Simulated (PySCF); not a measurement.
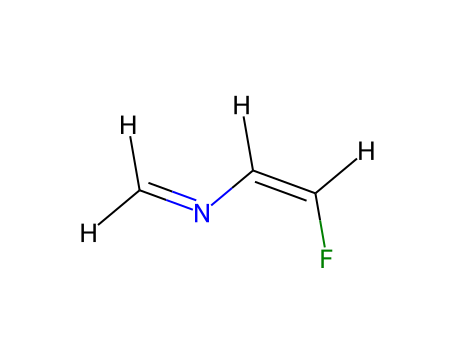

Source: calculation with PySCF.

2D structure.

Question: Transcribe the drawing into SMILES.

Answer: C=N/C=C\F

Question: What is the molecular formula?

Answer: C3H4FN.

Question: An optimisation with PBE0-D3(BJ)/def2-SVP gave a structure of which point group?

Answer: Cs. Other conformers may differ.

Run time: the PBE0-D3(BJ)/def2-SVP geometry optimisation behind this (9 atoms in its input) took 14 s on one thread (processor not recorded).
